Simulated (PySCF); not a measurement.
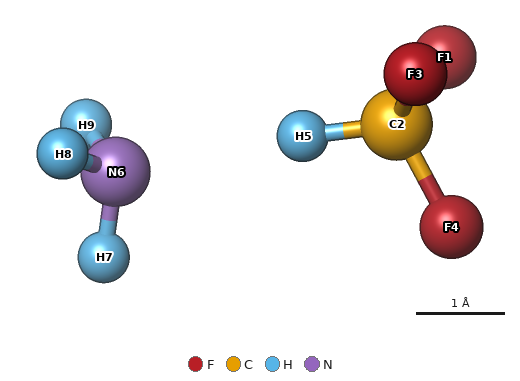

Figure 1. The input geometry (ball-and-stick view, seen at a tilt; atoms are numbered from 1 in the order of the input). Bond lengths as drawn: C–F 1.34 Å, C–H 1.10 Å and H–N 1.02 Å.

# Spin–spin coupling calculation, with input and output: CH₄F₃N

System: CH₄F₃N, SMILES FC(F)F.N.
Method: B3LYP/pcJ-1 indirect spin-spin coupling, non-relativistic, gas phase (PySCF 2.14.0).

The geometry comes from this level: PBE0-D3(BJ)/def2-SVPD. Figures and captions count atoms from 1; the log counts them from 0 in places.

**Input**
```
{"job": {"kind": "j", "xc": "B3LYP", "basis": "pcJ-1"}, "charge": 0, "multiplicity": 1, "parts": [{"atoms": "0-4", "charge": 0, "multiplicity": 1}, {"atoms": "5-8", "charge": 0, "multiplicity": 1}]}
F     -0.072230    -0.717884     0.904669
C     -0.161510    -0.035771    -0.242245
F     -1.415446     0.414383    -0.357765
F      0.066267    -0.887197    -1.248662
H      0.559804     0.796820    -0.263411
N      2.106783     2.395744    -0.400871
H      2.784952     2.172285    -1.124174
H      1.719934     3.308028    -0.626546
H      2.621992     2.497234     0.469267
```

The first line tells a small driver script what to run in PySCF; the rest is the geometry in Å.

Launched with:
```bash
OMP_NUM_THREADS=1 python <driver script> task.json out
```

**Log**
```
coarse grid: 7888 points
cycle   1  E = -394.6328999788  dE =  4.580e-01  |g| = 9.383e-01  |ddm| = 2.109e+00
cycle   2  E = -394.4547723052  dE =  1.781e-01  |g| = 1.449e+00  |ddm| = 1.076e+00
cycle   3  E = -394.7752470404  dE = -3.205e-01  |g| = 3.447e-02  |ddm| = 6.731e-01
cycle   4  E = -394.7753796721  dE = -1.326e-04  |g| = 1.967e-02  |ddm| = 2.900e-02
cycle   5  E = -394.7754323369  dE = -5.266e-05  |g| = 7.661e-03  |ddm| = 1.428e-02
cycle   6  E = -394.7754433470  dE = -1.101e-05  |g| = 6.475e-04  |ddm| = 5.290e-03
cycle   7  E = -394.7754434151  dE = -6.803e-08  |g| = 2.454e-04  |ddm| = 5.205e-04
final grid: 78504 points
cycle   8  E = -394.8156216669  dE = -1.375e-04  |g| = 7.056e-03  |ddm| = 1.218e-02
cycle   9  E = -394.8156135182  dE =  8.149e-06  |g| = 9.993e-03  |ddm| = 8.577e-03
cycle  10  E = -394.8156295336  dE = -1.602e-05  |g| = 2.023e-04  |ddm| = 4.988e-03
cycle  11  E = -394.8156295376  dE = -3.975e-09  |g| = 1.140e-04  |ddm| = 1.704e-04
cycle  12  E = -394.8156295394  dE = -1.783e-09  |g| = 4.113e-05  |ddm| = 7.954e-05
cycle  13  E = -394.8156295396  dE = -2.395e-10  |g| = 8.763e-06  |ddm| = 2.124e-05
converged SCF energy = -394.8156295396

Indirect spin-spin couplings (Hz)
  i      j    bonds     total        FC       PSO       DSO        SD
  0 F    1 C    1   -351.206  -327.600   -34.135     1.182     9.347
  0 F    2 F    2     71.009    33.649   -17.841    -0.743    55.943
  0 F    3 F    2     70.934    33.060   -17.404    -0.741    56.020
  0 F    4 H    2     88.063    92.328    -0.401    -1.037    -2.826
  0 F    5 N   99     -1.248    -1.071    -0.114     0.007    -0.070
  0 F    8 H   99      0.241     0.190     0.212    -0.105    -0.056
  1 C    2 F    1   -351.078  -327.453   -34.156     1.181     9.350
  1 C    3 F    1   -351.159  -327.606   -34.103     1.183     9.367
  1 C    4 H    1    255.331   253.909    -1.102     1.739     0.785
  1 C    5 N   99     -9.705    -9.595     0.022    -0.032    -0.100
  1 C    6 H   99     -0.461    -0.533    -0.036     0.073     0.036
  1 C    7 H   99     -0.327    -0.414    -0.010     0.046     0.051
  1 C    8 H   99     -0.397    -0.481    -0.020     0.056     0.047
  2 F    3 F    2     71.262    33.391   -17.409    -0.742    56.022
  2 F    4 H    2     88.042    92.306    -0.399    -1.038    -2.827
  2 F    5 N   99     -1.362    -1.175    -0.114     0.009    -0.082
  2 F    7 H   99      0.270     0.206     0.268    -0.153    -0.050
  3 F    4 H    2     87.737    92.076    -0.459    -1.020    -2.861
  3 F    5 N   99     -0.940    -0.782    -0.115     0.002    -0.046
  3 F    6 H   99      0.206     0.188     0.085    -0.003    -0.064
  4 H    5 N   99      2.772     2.858     0.418    -0.282    -0.222
  4 H    6 H   99      0.386     0.233    -0.375     0.461     0.067
  4 H    7 H   99      0.353     0.196    -0.263     0.345     0.076
  4 H    8 H   99      0.377     0.218    -0.324     0.409     0.074
  5 N    6 H    1    -63.693   -60.378    -3.004    -0.105    -0.206
  5 N    7 H    1    -63.762   -60.447    -3.006    -0.104    -0.206
  5 N    8 H    1    -63.693   -60.376    -3.008    -0.104    -0.206
  6 H    7 H    2    -10.597   -11.534     5.429    -4.996     0.505
  6 H    8 H    2    -10.614   -11.553     5.423    -4.990     0.506
  7 H    8 H    2    -10.590   -11.527     5.436    -5.003     0.505

== part 1 alone, relaxed ==
coarse grid: 4968 points
cycle   1  E = -338.0931245444  dE =  5.734e-01  |g| = 8.612e-01  |ddm| = 1.741e+00
cycle   2  E = -337.9496687318  dE =  1.435e-01  |g| = 1.344e+00  |ddm| = 8.915e-01
cycle   3  E = -338.2068283173  dE = -2.572e-01  |g| = 2.556e-02  |ddm| = 5.375e-01
cycle   4  E = -338.2069007848  dE = -7.247e-05  |g| = 1.019e-02  |ddm| = 1.527e-02
cycle   5  E = -338.2069131872  dE = -1.240e-05  |g| = 2.357e-03  |ddm| = 5.776e-03
cycle   6  E = -338.2069142568  dE = -1.070e-06  |g| = 2.262e-04  |ddm| = 1.655e-03
final grid: 51392 points
cycle   7  E = -338.2425653340  dE = -1.252e-04  |g| = 4.994e-03  |ddm| = 8.205e-03
cycle   8  E = -338.2425619494  dE =  3.385e-06  |g| = 6.919e-03  |ddm| = 4.445e-03
cycle   9  E = -338.2425685089  dE = -6.560e-06  |g| = 2.241e-04  |ddm| = 2.701e-03
cycle  10  E = -338.2425685152  dE = -6.264e-09  |g| = 6.621e-05  |ddm| = 1.312e-04
cycle  11  E = -338.2425685157  dE = -5.107e-10  |g| = 3.157e-05  |ddm| = 4.257e-05
converged SCF energy = -338.2425685157

Indirect spin-spin couplings (Hz)
  i      j    bonds     total        FC       PSO       DSO        SD
  0 F    1 C    1   -353.025  -326.698   -35.962     1.164     8.470
  0 F    2 F    2     63.331    32.508   -22.633    -0.857    54.313
  0 F    3 F    2     63.482    32.408   -22.410    -0.858    54.342
  0 F    4 H    2     87.349    92.256    -0.743    -1.245    -2.919
  1 C    2 F    1   -353.049  -326.704   -35.973     1.164     8.464
  1 C    3 F    1   -353.116  -326.806   -35.949     1.165     8.475
  1 C    4 H    1    241.385   240.386    -1.179     1.700     0.478
  2 F    3 F    2     62.909    32.054   -22.601    -0.857    54.313
  2 F    4 H    2     87.336    92.234    -0.736    -1.246    -2.916
  3 F    4 H    2     87.374    92.277    -0.739    -1.245    -2.918

== part 2 alone, relaxed ==
coarse grid: 2928 points
cycle   1  E = -56.5233036545  dE = -8.514e-02  |g| = 4.106e-01  |ddm| = 1.172e+00
cycle   2  E = -56.4944631767  dE =  2.884e-02  |g| = 5.613e-01  |ddm| = 5.523e-01
cycle   3  E = -56.5591260693  dE = -6.466e-02  |g| = 1.979e-02  |ddm| = 3.135e-01
cycle   4  E = -56.5591909622  dE = -6.489e-05  |g| = 3.578e-03  |ddm| = 1.460e-02
cycle   5  E = -56.5591931067  dE = -2.145e-06  |g| = 1.773e-04  |ddm| = 1.954e-03
final grid: 27112 points
cycle   6  E = -56.5632990694  dE = -1.147e-05  |g| = 4.380e-03  |ddm| = 5.228e-03
cycle   7  E = -56.5632954475  dE =  3.622e-06  |g| = 6.216e-03  |ddm| = 5.444e-03
cycle   8  E = -56.5633029187  dE = -7.471e-06  |g| = 7.557e-05  |ddm| = 3.130e-03
cycle   9  E = -56.5633029197  dE = -9.637e-10  |g| = 9.728e-06  |ddm| = 3.955e-05
converged SCF energy = -56.5633029197

Indirect spin-spin couplings (Hz)
  i      j    bonds     total        FC       PSO       DSO        SD
  0 N    1 H    1    -61.868   -58.409    -3.159    -0.075    -0.225
  0 N    2 H    1    -61.868   -58.409    -3.159    -0.075    -0.225
  0 N    3 H    1    -61.868   -58.409    -3.159    -0.075    -0.225
  1 H    2 H    2     -9.976   -10.925     5.704    -5.228     0.474
  1 H    3 H    2     -9.977   -10.926     5.704    -5.228     0.474
  2 H    3 H    2     -9.977   -10.927     5.704    -5.228     0.474
```

**Summary**

```json
{"quantity": "outcome", "value": "converged"}
{"quantity": "total energy", "value": "−394.815630 hartree"}
{"quantity": "HOMO", "value": "−7.92 eV"}
{"quantity": "LUMO", "value": "0.63 eV"}
{"quantity": "dipole moment", "value": "4.30 D"}
{"quantity": "hardware", "value": "1 CPU thread, shared host"}
{"quantity": "wall time", "value": "44 s"}
{"quantity": "peak memory", "value": "0.79 GiB"}
```

Hardware: one thread of Arm Neoverse V1. The machine was shared with other jobs.
